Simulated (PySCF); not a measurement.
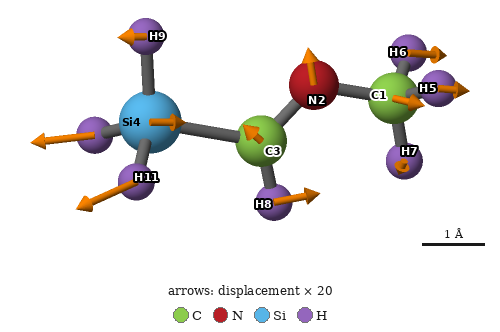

A relaxation of C2H7NSi. The starting structure is drawn; orange arrows show the displacements, 20 times their true length. The two geometries are superimposed by the best rigid fit.

Style: ball-and-stick. Shown at a tilt.

The start comes from GFN2-xTB. Its atoms were then displaced at random by about 0.01 Å.

Method: PySCF, PBE0-D3(BJ)/def2-SVP geometry optimisation, gas phase. 

Atoms of which element are displaced furthest, and by how much?

Answer. Hydrogen: up to 0.061 Å, against 0.031 Å for silicon.

What did the optimiser do to the structure, and how much energy did it gain?

Answer. The largest move after the best rigid fit is that of an H atom, 0.061 Å. By element the largest moves are H 0.061 Å, Si 0.031 Å, N 0.031 Å, C 0.028 Å. Near-neighbour distances that change, for instance: H–Si 1.440 → 1.497 Å, C–Si 1.940 → 1.890 Å, C–N 1.404 → 1.435 Å, C–H 1.076 → 1.102 Å. Among the angles between lasting bonds that change: H–Si–H 111.0° → 107.6°, C–Si–H 106.7° → 109.4°, N–C–H 123.1° → 120.6°. The energy falls by 3.45 kcal/mol in 4 geometry steps. Cost: 13 s on 1 thread of Arm Neoverse V1 (shared host).
